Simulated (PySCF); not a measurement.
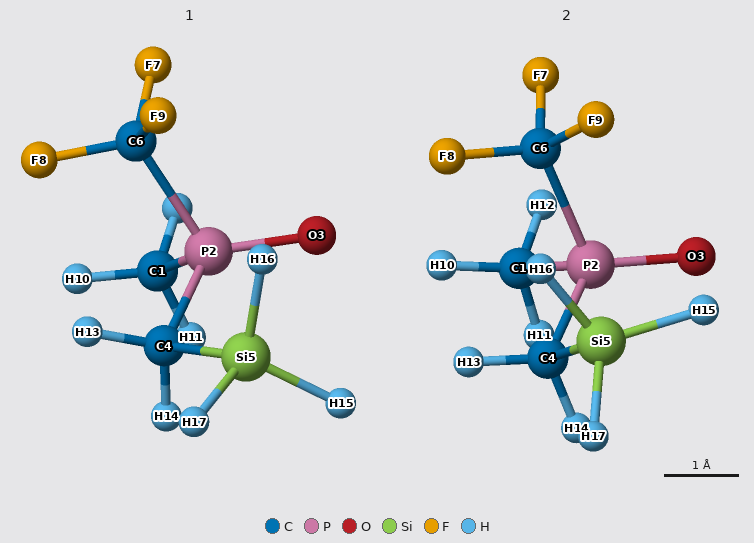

Two geometries of C₃H₈F₃OPSi, drawn at one scale. One is the start of a relaxation, the other its converged end. The picture is a ball-and-stick view, seen from a free direction.

Computed with PBE0-D3(BJ)/def2-SVP geometry optimisation, gas phase in PySCF 2.14.0, density-fitted response routines. 

### Which one is relaxed?

Structure 1 is the relaxed one. The start comes from GFN2-xTB. Its atoms were then displaced at random by about 0.01 Å. The energy falls by 5.28 kcal/mol in 19 geometry steps. The largest move after the best rigid fit is that of H16, 1.37 Å. By element the largest moves are H 1.37 Å, F 0.84 Å, O 0.44 Å, C 0.40 Å, Si 0.38 Å, P 0.22 Å. Near-neighbour distances that change, for instance: C1–P2 1.857 → 1.806 Å, Si5–H17 1.449 → 1.495 Å, P2–O3 1.456 → 1.493 Å, C4–Si5 1.940 → 1.905 Å. Bond angles that change, for instance: P2–C6–F8 113.9° → 110.7°, O3–P2–C6 110.0° → 113.1°, P2–C4–H13 113.6° → 110.6°. Among other motions, groups turn about C4–Si5 by about 30°, P2–C4 by about 30°.

Time and hardware: the PBE0-D3(BJ)/def2-SVP geometry optimisation behind this (17 atoms in its input) took 3.7 min of wall time on one thread of Intel Xeon 6975P-C, with a peak memory of 0.85 GiB. The host was shared with other jobs.
